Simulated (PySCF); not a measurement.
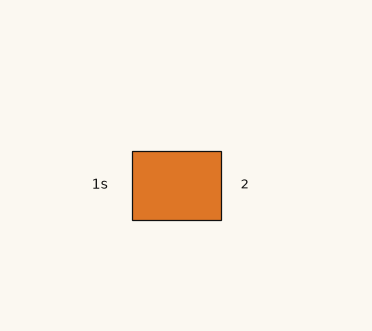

Figure 1. The outer shells of the nominal configuration: a box for each of the 2l + 1 orbitals, shaded by the share of the shell that is filled, with the electron count at the right.

## Atomic calculation, with input and output: Be²⁺

- system: Be²⁺, configuration 1s2, multiplicity 1.
- method: unrestricted MN15, pcseg-2, non-relativistic, point nucleus (PySCF)

## The input
```python
from pyscf import gto, scf, dft, mp, cc
import basis_set_exchange as bse
mol = gto.M(atom="Be 0 0 0", charge=2, spin=0, symmetry="D2h",
            basis=gto.basis.parse(bse.get_basis("pcseg-2", elements=["Be"], fmt="nwchem", header=False)))
mf = dft.UKS(mol, xc="MN15")
mf.irrep_nelec = {'Ag': (1, 1)}
mf.kernel()
```

The script is an equivalent of what the driver set up; the driver started from orbitals of its own, so the log can be shorter than this script's would be, and it computed the properties (radii, ⟨L²⟩, response) afterwards. It also set what the script leaves out: ang = 14. It held the occupations shell by shell, which the script's counts by irreducible representation don't always enforce.

Hardware: 1 thread of Arm Neoverse V1, 23 GiB of memory available, shared host.

Launched within a batch (the task file carries these settings):
```bash
OMP_NUM_THREADS=1 python <driver script> TASK.json OUT
```

## The program's output (extracts)
```
damping factor = 0
level_shift factor = 0
DIIS = <class 'pyscf.scf.diis.CDIIS'>
diis_start_cycle = 1
diis_space = 10
diis_damp = 0
SCF conv_tol = 1e-09
SCF conv_tol_grad = None
number electrons alpha = 1  beta = 1
XC functionals = MN15
    H. S. Yu, X. He, S. L. Li, and D. G. Truhlar.,  Chem. Sci. 7, 5032-5051 (2016)
    H. S. Yu, X. He, S. L. Li, and D. G. Truhlar.,  Chem. Sci. 7, 5032-5051 (2016)
cycle= 1 E= -13.6715408675323  delta_E= -0.000739  |g|= 0.00114  |ddm|= 0.0552
cycle= 2 E= -13.6715411516714  delta_E= -2.84e-07  |g|= 2.16e-05  |ddm|= 0.00111
cycle= 3 E= -13.6715411517744  delta_E= -1.03e-10  |g|= 3.37e-08  |ddm|= 2.15e-05
converged SCF energy = -13.6715411517744  <S^2> = -1.7763568e-15  2S+1 = 1
```

## Outcome

| quantity | value |
| --- | --- |
| outcome | converged |
| total energy | −13.671541 hartree |
| kinetic energy | 13.488282 hartree |
| SCF iterations | 3 |

## What is odd here

This input holds a deliberate oddity: angular grid far too coarse. The program ran to the end. The state is spherical (⟨L²⟩ = 0), so a coarse angular grid should matter little or not at all here.

Cost: the PySCF run behind this took 0.02 s on one thread of Arm Neoverse V1. The machine was shared with other jobs.
